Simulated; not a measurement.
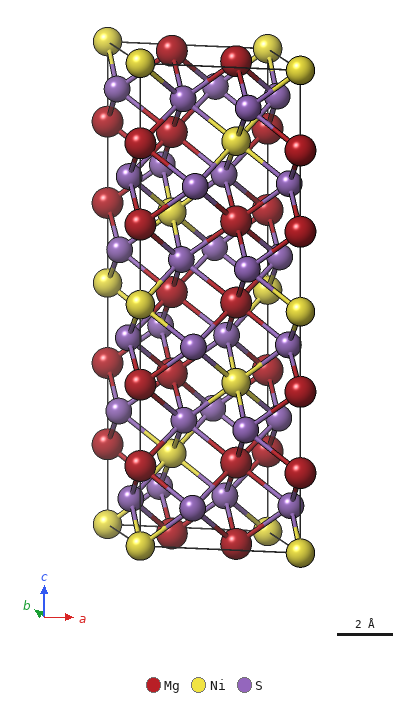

The structure as given in the input (ball-and-stick view of the cell 3 times as large as that of the calculation, set on its symmetry axes, seen slightly off an axis). Near neighbours in the crystal (not all of them lie inside the picture): Mg has 6 S at 2.53 to 2.61 Å; Ni has 6 S at 2.54 Å; S has 4 Mg at 2.53 to 2.61 Å and 2 Ni at 2.54 Å.

## Run report: Mg2NiS3, geometry relaxation (part 1 of 2)

The run: geometry relaxation of Mg2NiS3 (R-3c, 12 atoms in the cell). Method and program: DFT PBE, scalar-relativistic, plane waves, PAW, spin-polarised.

The structure was made by a generator, so it may or may not be a known phase. Figures and captions count atoms from 1; the log counts them from 0 in places.

## Input file
```yaml
crystal:
  lattice:
    - [3.1131706773, 1.7973899285, 5.9768366387]
    - [-3.1131706773, 1.7973899285, 5.9768366387]
    - [0.0, -3.5947798571, 5.9768366387]
  atoms:
    - { symbol: Mg, position: [0.1657866502, 0.1657866502, 0.1657866502] }
    - { symbol: Mg, position: [0.8342133498, 0.8342133498, 0.8342133498] }
    - { symbol: Mg, position: [0.3342133498, 0.3342133498, 0.3342133498] }
    - { symbol: Mg, position: [0.6657866502, 0.6657866502, 0.6657866502] }
    - { symbol: Ni, position: [0.5, 0.5, 0.5], spin: 1.35 }
    - { symbol: Ni, position: [0.0, 0.0, 0.0], spin: 1.35 }
    - { symbol: S, position: [0.5922157473, 0.25, 0.9077842527] }
    - { symbol: S, position: [0.9077842527, 0.5922157473, 0.25] }
    - { symbol: S, position: [0.25, 0.9077842527, 0.5922157473] }
    - { symbol: S, position: [0.75, 0.0922157473, 0.4077842527] }
    - { symbol: S, position: [0.0922157473, 0.4077842527, 0.75] }
    - { symbol: S, position: [0.4077842527, 0.75, 0.0922157473] }
basis:
  ecutwfc: 420
kpoints:
  mp_grid: { grid: [6, 6, 6] }
hamiltonian:
  xc: pbe
scf:
  occupations: { method: gaussian, width: 0.1 }
output:
  forces: true
  stress: true
  eigenvalues: true
  populations: true
  write_density: true
  write_potential: true
  elf: true
  volumetric_format: npy
magnetization:
  spin_polarized: true
relax:
  adjacent_minimum: "off"
  f_tol: 0.01
  max_steps: 80
  cell: { stress_tol: 0.05 }
```

Command:
```bash
dft run input.yaml --threads 1 --pin off --max-ram 2560MiB --backend cpu --events-out ev --progress --plain --runs-dir out
```

## What the program printed
```
Engine: dft, x86_64-unknown-linux-gnu
Pseudopotentials: kind: paw
Pseudopotential: Mg, paw, valence charge 10, recommended cutoff 420 eV (normal), Mg.paw
Pseudopotential: Ni, paw, valence charge 18, recommended cutoff 420 eV (normal), Ni.paw
Pseudopotential: S, paw, valence charge 6, recommended cutoff 420 eV (normal), S.paw
Functional definition: PBE
  parameter kappa = 0.804
  parameter beta = 0.06672455060314922
  exchange = pbe_x(kappa = kappa, mu = beta*pi^2/3)
  correlation = pbe_c(beta = beta)
Crystal: 12 atoms, lattice volume = 200.663 Å³
Basis set: ecut = 420 eV, 3925 PW (Γ), exchange–correlation on 96×96×96 points (8 copies of the dense FFT grid, shifted against one another)
Bands: 70, of which v1, the nominal top of the filled ones, is band 56 counted from 1 (55 counted from 0)
Symmetry: 12 space group operations
Space group: R-3c (ITA 167), of the structure as read, at distance tolerance 5.9e-5 Å
Magnetic group: BNS 167.103 (UNI 1333), of the structure as read, at distance tolerance 5.9e-5 Å
k-points: 32 of 216
Non-local potential: Mg, projectors of the file, l = 0: 3, l = 1: 2, l = 2: 1
Non-local potential: Ni, projectors of the file, l = 0: 3, l = 1: 2, l = 2: 3, l = 3: 1
Non-local potential: S, projectors of the file, l = 0: 2, l = 1: 2, l = 2: 2
PAW form: soft (Blöchl's): semilocal exchange-correlation on the pseudo side does not see the compensation charge
PAW one-centre angular grid: Mg, 110 points (default); XC on 64 Gauss nodes
PAW one-centre angular grid: Ni, 590 points (default); XC on 64 Gauss nodes
PAW one-centre angular grid: S, 110 points (default); XC on 64 Gauss nodes
Initial density: superposition of atomic densities (chi_scale 0.1, normalization cell, long waves kept (reshape's long-wave potential 0.01 eV rms))
Starting moments: Σ|m| = 2.7 μB on 2 of 12 sites
Initial wavefunctions: pseudopotential atomic-orbital guess
Functional: x = pbe(κ = 0.804, μ = 0.2195149727645171), c = pbe(β = 0.06672455060314922)
iter 1 solved again at ethr=2.58e-3 eV; its pass at ethr=3.10e-3 eV (dr2=2.88e0 eV) is discarded
SCF iter   1: F=—  HF=-24795.993121 eV  |F-HF|=—  |Δ(HF+E_count)|=         —  Δρ=3.41e-2 (↑2.90e-2 ↓3.41e-2)  dr2=2.88e0  dr2_m=4.34e-1  M=3.414 μB ∫|m|=3.422 μB  β_m=0.30  ethr=2.58e-3  ⟨swp⟩=1.2  Hψ=23636  notcnv=0
Mixer restart at iter 1: flushing history
preconditioner: auto → Kerker (q_TF=auto, 2.476 Å⁻¹)  [metal: Δε(μ)=0.017 eV  Ē_g=8.928 eV  σ=0.100 eV  W_gap=0.10  n_scr=58 (ndim 8)  ℏωp=21.0 eV  f_vac=0.000  D(μ)=5.51/eV (n_scr^D=34)]
spin=Collinear: Kerker preconditioning applied to the charge; magnetization (m = ρ↑ − ρ↓) channel mixes plain (no charge-response kernel on spin).
SCF iter   2: F=—  HF=-24796.931538 eV  |F-HF|=—  |Δ(HF+E_count)|=   9.38e-1  Δρ=2.44e-2 (↑1.80e-2 ↓2.44e-2)  dr2=1.30e0  dr2_m=2.48e-1  M=3.500 μB ∫|m|=3.515 μB  β_m=0.57  ethr=2.57e-3  ⟨swp⟩=2.0  Hψ=6225  notcnv=0  defer=1
SCF iter   3: F=—  HF=-24797.994729 eV  |F-HF|=—  |Δ(HF+E_count)|=    1.06e0  Δρ=1.83e-2 (↑1.00e-2 ↓1.83e-2)  dr2=1.15e0  dr2_m=4.03e-2  M=3.491 μB ∫|m|=3.527 μB  β_m=0.48  ethr=1.16e-3  ⟨swp⟩=2.5  Hψ=8224  notcnv=0  defer=416
SCF iter   4: F=—  HF=-24798.062874 eV  |F-HF|=—  |Δ(HF+E_count)|=   6.81e-2  Δρ=4.67e-3 (↑2.67e-3 ↓4.67e-3)  dr2=9.45e-2  dr2_m=1.18e-2  M=3.565 μB ∫|m|=3.615 μB  β_m=0.74  ethr=1.02e-3  ⟨swp⟩=2.0  Hψ=6152  notcnv=0  defer=416
SCF iter   5: F=—  HF=-24798.077190 eV  |F-HF|=—  |Δ(HF+E_count)|=         —  Δρ=3.17e-3 (↑1.64e-3 ↓3.17e-3)  dr2=1.81e-2  dr2_m=9.27e-3  M=3.436 μB ∫|m|=3.502 μB  β_m=0.74  ethr=8.43e-5  ⟨swp⟩=2.5  Hψ=7621  notcnv=0  defer=416
Mixer restart at iter 5: flushing history
SCF iter   6: F=—  HF=-24798.078350 eV  |F-HF|=—  |Δ(HF+E_count)|=   1.16e-3  Δρ=2.22e-3 (↑1.84e-3 ↓2.22e-3)  dr2=1.70e-2  dr2_m=1.23e-4  M=3.470 μB ∫|m|=3.536 μB  β_m=0.66  ethr=1.62e-5  ⟨swp⟩=2.0  Hψ=7812  notcnv=0  defer=421
SCF iter   7: F=—  HF=-24798.077610 eV  |F-HF|=—  |Δ(HF+E_count)|=   7.40e-4  Δρ=1.79e-3 (↑4.17e-4 ↓1.79e-3)  dr2=8.57e-3  dr2_m=1.15e-3  M=3.433 μB ∫|m|=3.498 μB  β_m=0.60  ethr=1.52e-5  ⟨swp⟩=2.0  Hψ=8280  notcnv=0  defer=416
SCF iter   8: F=—  HF=-24798.076365 eV  |F-HF|=—  |Δ(HF+E_count)|=   1.25e-3  Δρ=2.50e-4 (↑2.45e-4 ↓2.50e-4)  dr2=8.34e-4  dr2_m=9.36e-7  M=3.455 μB ∫|m|=3.519 μB  β_m=0.80  ethr=7.65e-6  ⟨swp⟩=2.0  Hψ=5636  notcnv=0  defer=418
SCF iter   9: F=—  HF=-24798.076621 eV  |F-HF|=—  |Δ(HF+E_count)|=   2.56e-4  Δρ=2.26e-4 (↑1.42e-4 ↓2.26e-4)  dr2=1.51e-4  dr2_m=2.41e-5  M=3.475 μB ∫|m|=3.540 μB  β_m=0.73  ethr=7.45e-7  ⟨swp⟩=2.8  Hψ=8406  notcnv=0  defer=420
SCF iter  10: F=—  HF=-24798.076662 eV  |F-HF|=—  |Δ(HF+E_count)|=   4.10e-5  Δρ=6.95e-5 (↑4.87e-5 ↓6.95e-5)  dr2=1.14e-5  dr2_m=4.21e-6  M=3.484 μB ∫|m|=3.548 μB  β_m=0.87  ethr=1.35e-7  ⟨swp⟩=2.0  Hψ=7941  notcnv=0  defer=421
SCF iter  11: F=—  HF=-24798.076658 eV  |F-HF|=—  |Δ(HF+E_count)|=   4.37e-6  Δρ=1.68e-5 (↑9.77e-6 ↓1.68e-5)  dr2=1.47e-6  dr2_m=5.25e-8  M=3.483 μB ∫|m|=3.548 μB  β_m=0.93  ethr=1.02e-8  ⟨swp⟩=2.0  Hψ=7510  notcnv=0  defer=421
SCF iter  12: F=—  HF=-24798.076658 eV  |F-HF|=—  |Δ(HF+E_count)|=   5.81e-7  Δρ=1.56e-5 (↑2.83e-6 ↓1.56e-5)  dr2=4.27e-7  dr2_m=1.17e-7  M=3.482 μB ∫|m|=3.547 μB  β_m=0.97  ethr=1.31e-9  ⟨swp⟩=2.0  Hψ=6045  notcnv=0  defer=421
SCF iter  13: F=—  HF=-24798.076658 eV  |F-HF|=—  |Δ(HF+E_count)|=   4.00e-8  Δρ=5.17e-6 (↑1.27e-6 ↓5.17e-6)  dr2=3.37e-8  dr2_m=1.77e-8  M=3.482 μB ∫|m|=3.547 μB  β_m=0.98  ethr=3.81e-10  ⟨swp⟩=2.2  Hψ=6310  notcnv=0  defer=422
SCF iter  14: F=-24798.076658 eV  HF=-24798.076658 eV  |F-HF|=7.22e-9  |Δ(HF+E_count)|=  1.13e-10  Δρ=1.43e-6 (↑5.49e-7 ↓1.43e-6)  dr2=6.92e-9  dr2_m=3.85e-10  M=3.482 μB ∫|m|=3.547 μB  ethr=3.01e-11  ⟨swp⟩=11.5  Hψ=30082  notcnv=0
SCF 1 converged in 14 iterations: F = -24798.076658 eV  dr2 = 6.92e-9
  greatest PAW one-centre occupation: 1.002 electrons in one spin orbital (limit 2), on the Ni atom at site 4 (counted from 0), in its partial waves of l = 1
relax step   1: F+E_penalty+E_count = -24798.07665844 eV  Δ(F+E_penalty+E_count) = +0.000e0 eV  max|allowed force component| = 1.533e-2 eV/Å  Δτ_max = 0.0000 Å  P = -0.074 GPa  Ω = 200.663 Å³  (14 SCF iters, dr2 threshold 1.00e-7 eV, accepted)
Crystal: 12 atoms, lattice volume = 200.501 Å³
Initial density: handed on by an earlier stage of this run
Starting moments: Σ|m| = 2.7 μB on 2 of 12 sites; this step starts from the density that it was given
Initial wavefunctions: those handed on with the density
iter 1 solved again at ethr=2.90e-8 eV; its pass at ethr=3.10e-3 eV (dr2=3.24e-5 eV) is discarded
SCF iter   1: F=—  HF=-24798.076796 eV  |F-HF|=—  |Δ(HF+E_count)|=         —  Δρ=7.94e-5 (↑6.69e-5 ↓7.94e-5)  dr2=3.28e-5  dr2_m=4.79e-6  M=3.486 μB ∫|m|=3.550 μB  β_m=0.65  ethr=2.90e-8  ⟨swp⟩=2.1  Hψ=18647  notcnv=0
preconditioner: auto → Kerker (q_TF=auto, 1.939 Å⁻¹)  [metal: Δε(μ)=0.016 eV  Ē_g=9.153 eV  σ=0.100 eV  W_gap=0.09  n_scr=20 (ndim 8)  ℏωp=21.0 eV  f_vac=0.000  D(μ)=4.77/eV (n_scr^D=26)]
spin=Collinear: Kerker preconditioning applied to the charge; magnetization (m = ρ↑ − ρ↓) channel mixes plain (no charge-response kernel on spin).
SCF iter   2: F=—  HF=-24798.076821 eV  |F-HF|=—  |Δ(HF+E_count)|=   2.51e-5  Δρ=5.03e-5 (↑3.08e-5 ↓5.03e-5)  dr2=7.97e-6  dr2_m=1.95e-6  M=3.486 μB ∫|m|=3.551 μB  β_m=0.65  ethr=2.90e-8  ⟨swp⟩=2.1  Hψ=5900  notcnv=0
SCF iter   3: F=—  HF=-24798.076823 eV  |F-HF|=—  |Δ(HF+E_count)|=   1.74e-6  Δρ=3.33e-5 (↑3.33e-5 ↓1.05e-5)  dr2=1.34e-6  dr2_m=4.75e-7  M=3.487 μB ∫|m|=3.552 μB  β_m=0.64  ethr=7.12e-9  ⟨swp⟩=2.0  Hψ=6909  notcnv=0
SCF iter   4: F=—  HF=-24798.076822 eV  |F-HF|=—  |Δ(HF+E_count)|=   5.85e-7  Δρ=2.32e-5 (↑4.33e-6 ↓2.32e-5)  dr2=9.57e-7  dr2_m=2.43e-7  M=3.488 μB ∫|m|=3.553 μB  β_m=0.68  ethr=1.20e-9  ⟨swp⟩=2.0  Hψ=8094  notcnv=0
SCF iter   5: F=—  HF=-24798.076822 eV  |F-HF|=—  |Δ(HF+E_count)|=   1.05e-7  Δρ=7.84e-6 (↑3.18e-6 ↓7.84e-6)  dr2=8.03e-8  dr2_m=4.44e-8  M=3.488 μB ∫|m|=3.553 μB  β_m=0.76  ethr=8.55e-10  ⟨swp⟩=2.2  Hψ=6245  notcnv=0
SCF iter   6: F=—  HF=-24798.076822 eV  |F-HF|=—  |Δ(HF+E_count)|=   2.06e-8  Δρ=9.93e-7 (↑8.60e-7 ↓9.93e-7)  dr2=2.13e-9  dr2_m=1.09e-9  M=3.488 μB ∫|m|=3.553 μB  β_m=0.79  ethr=7.17e-11  ⟨swp⟩=2.0  Hψ=7947  notcnv=0
SCF iter   7: F=-24798.076822 eV  HF=-24798.076822 eV  |F-HF|=3.54e-9  |Δ(HF+E_count)|=  1.46e-10  Δρ=1.49e-6 (↑1.69e-7 ↓1.49e-6)  dr2=4.10e-9  dr2_m=9.82e-10  M=3.488 μB ∫|m|=3.553 μB  ethr=1.90e-12  ⟨swp⟩=4.2  Hψ=23064  notcnv=0
SCF 2 converged in 7 iterations: F = -24798.076822 eV  dr2 = 4.10e-9
  greatest PAW one-centre occupation: 1.002 electrons in one spin orbital (limit 2), on the Ni atom at site 5 (counted from 0), in its partial waves of l = 1
relax step   2: F+E_penalty+E_count = -24798.07682230 eV  Δ(F+E_penalty+E_count) = -1.639e-4 eV  max|allowed force component| = 4.974e-3 eV/Å  Δτ_max = 0.0016 Å  P = -0.006 GPa  Ω = 200.501 Å³  energy of the carried Pulay correction = +1.592e-5 eV  (7 SCF iters, dr2 threshold 3.04e-8 eV, accepted)
Initial wavefunctions: pseudopotential atomic-orbital guess (no wavefunctions were taken with the density)
iter 1 solved again at ethr=9.47e-8 eV; its pass at ethr=3.10e-3 eV (dr2=1.06e-4 eV) is discarded
SCF iter   1: F=—  HF=-24798.076781 eV  |F-HF|=—  |Δ(HF+E_count)|=         —  Δρ=1.06e-6 (↑6.08e-7 ↓1.06e-6)  dr2=1.01e-9  dr2_m=9.09e-10  M=3.488 μB ∫|m|=3.553 μB  β_m=0.65  ethr=9.47e-8  ⟨swp⟩=3.0  Hψ=31655  notcnv=0
eigensolver tolerance schedule: the retry pair's looser diagonalisation over-reported the residual by 105229.03 of it (diagonalisation noise at an unbounded share of the residual, at the tolerance the schedule requests for it); recorded, not acted on — ethr = c·dr2/N_el stays at c = 1.0e-1
preconditioner: auto → Kerker (q_TF=auto, 1.939 Å⁻¹)  [metal: Δε(μ)=0.016 eV  Ē_g=9.154 eV  σ=0.100 eV  W_gap=0.09  n_scr=20 (ndim 8)  ℏωp=21.0 eV  f_vac=0.000  D(μ)=4.76/eV (n_scr^D=26)]
spin=Collinear: Kerker preconditioning applied to the charge; magnetization (m = ρ↑ − ρ↓) channel mixes plain (no charge-response kernel on spin).
SCF iter   2: F=—  HF=-24798.076806 eV  |F-HF|=—  |Δ(HF+E_count)|=   2.49e-5  Δρ=1.04e-6 (↑2.88e-7 ↓1.04e-6)  dr2=2.47e-9  dr2_m=3.64e-10  M=3.488 μB ∫|m|=3.553 μB  β_m=0.65  ethr=1.00e-12  ⟨swp⟩=3.2  Hψ=11538  notcnv=0
SCF iter   3: F=—  HF=-24798.076806 eV  |F-HF|=—  |Δ(HF+E_count)|=  8.11e-10  Δρ=5.03e-7 (↑5.03e-7 ↓4.19e-7)  dr2=7.44e-10  dr2_m=9.71e-12  M=3.488 μB ∫|m|=3.553 μB  β_m=0.58  ethr=1.00e-12  ⟨swp⟩=2.0  Hψ=8100  notcnv=0
SCF iter   4: F=—  HF=-24798.076806 eV  |F-HF|=—  |Δ(HF+E_count)|=  1.64e-10  Δρ=2.18e-7 (↑1.16e-7 ↓2.18e-7)  dr2=2.66e-11  dr2_m=4.66e-11  M=3.488 μB ∫|m|=3.553 μB  β_m=0.56  ethr=1.00e-12  ⟨swp⟩=2.0  Hψ=7919  notcnv=0
SCF iter   5: F=—  HF=-24798.076806 eV  |F-HF|=—  |Δ(HF+E_count)|=  1.67e-10  Δρ=2.78e-7 (↑1.14e-7 ↓2.78e-7)  dr2=5.21e-11  dr2_m=6.70e-11  M=3.488 μB ∫|m|=3.553 μB  β_m=0.78  ethr=1.00e-12  ⟨swp⟩=1.0  Hψ=4480  notcnv=0
SCF iter   6: F=—  HF=-24798.076806 eV  |F-HF|=—  |Δ(HF+E_count)|=  2.51e-10  Δρ=2.99e-7 (↑1.51e-7 ↓2.99e-7)  dr2=5.42e-11  dr2_m=9.05e-11  M=3.488 μB ∫|m|=3.553 μB  β_m=0.89  ethr=1.00e-12  ⟨swp⟩=1.0  Hψ=4480  notcnv=0
SCF iter   7: F=-24798.076806 eV  HF=-24798.076806 eV  |F-HF|=4.73e-11  |Δ(HF+E_count)|=  4.29e-10  Δρ=2.26e-7 (↑7.73e-8 ↓2.26e-7)  dr2=6.52e-11  dr2_m=3.99e-11  M=3.488 μB ∫|m|=3.553 μB  ethr=1.00e-12  ⟨swp⟩=4.7  Hψ=22211  notcnv=0
SCF 3 converged in 7 iterations: F = -24798.076806 eV  dr2 = 6.52e-11
relax step   3: F+E_penalty+E_count = -24798.07680621 eV  Δ(F+E_penalty+E_count) = +1.609e-5 eV  max|allowed force component| = 4.982e-3 eV/Å  Δτ_max = 0.0000 Å  P = -0.006 GPa  Ω = 200.501 Å³  stress off target by 1.74e-2 GPa  SCF on the basis re-selected at this cell (its energy is not comparable with the rows above)  (7 SCF iters)
```

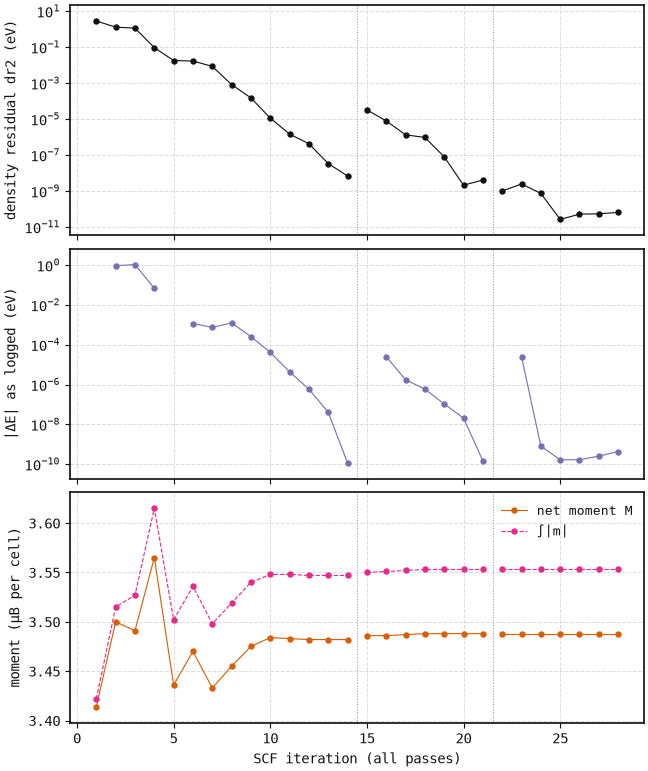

Convergence of the self-consistent field: density residual dr2, size of the energy change and magnetic moment against the SCF iteration. The dotted lines part the SCF passes of the relaxation: geometry steps, rejected trials and re-solves on a re-selected basis. The passes take 14, 7 and 7 iterations. The net moment goes from 3.4 to 3.5 μB per cell.

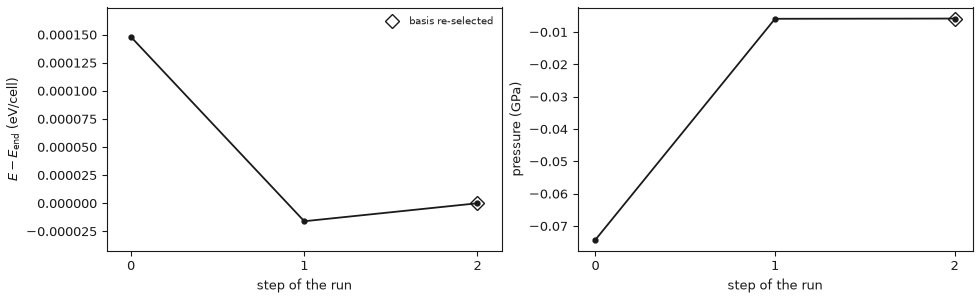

Progress of the relaxation, step by step (the first geometry is step 0 here and step 1 in the log). The atoms keep their places relative to the cell (all moves are under 0.005 Å). Cell: a = b stay at 6.226 Å, c 17.931 → 17.917 Å (−0.1 %). Volume −0.1 %. The space group stays R-3c (No. 167). The energy falls by 0.2 meV per cell of the calculation in 1 geometry step. The largest force component goes from 0.015 to 0.005 eV/Å. Pressure: −0.07 GPa at the start and −0.01 GPa at the end. A last SCF at the same geometry on a re-selected plane-wave basis shifts the energy by +0.0 meV per cell of the calculation.

Cost: the PBE cell relaxation behind this (12 atoms in its input) needed 1.9 min on one thread of Intel Xeon 6975P-C (Granite Rapids), with a peak memory of 1 GiB. The host was shared, so the time is rough. The program was a development build.
